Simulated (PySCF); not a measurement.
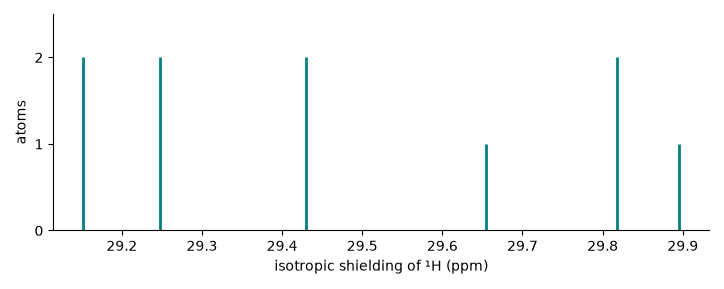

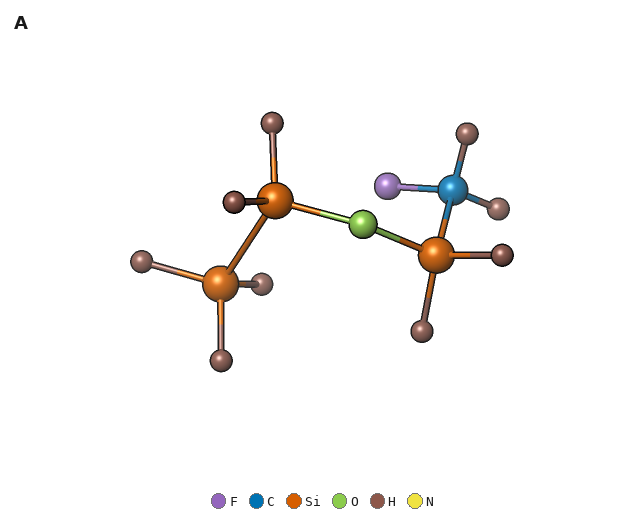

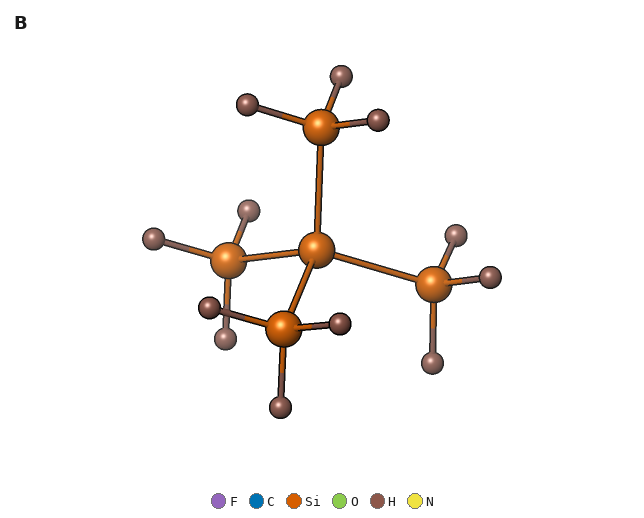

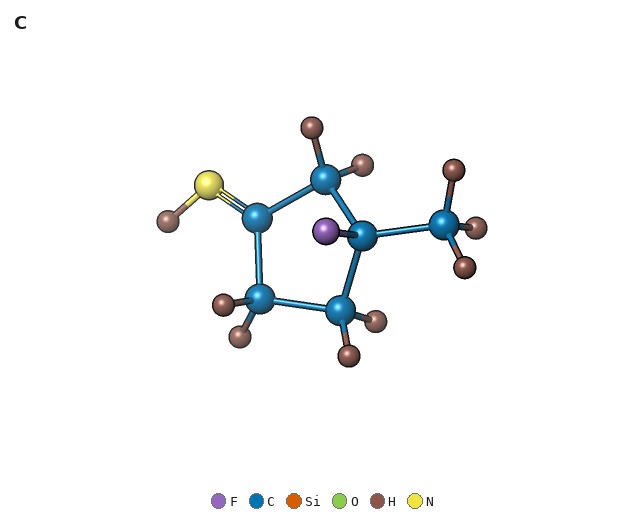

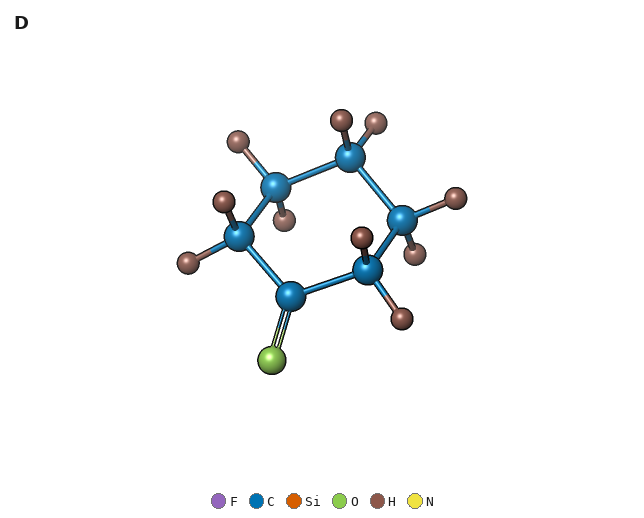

The sticks are computed shieldings of one of the molecules, for one fixed geometry (PBE0-D3(BJ)/def2-SVP) with near-equal lines merged to their mean. Low shielding means a high chemical shift. Method: GIAO mPW1PW91/pcSseg-1 NMR shielding, non-relativistic, gas phase (PySCF 2.14.0).

Which molecule gives this pattern?

D, `O=C1CCCCC1`. Its 10 H atoms give lines at 29.15 (2 atoms), 29.25 (2 atoms), 29.43 (2 atoms), 29.65, 29.82 (2 atoms), 29.90 ppm.

Cost: 4 timed runs behind this (mPW1PW91/pcSseg-1 NMR shielding; inputs of 15 to 18 atoms) took 15 to 62 s of wall time each, on one thread (processor not recorded).
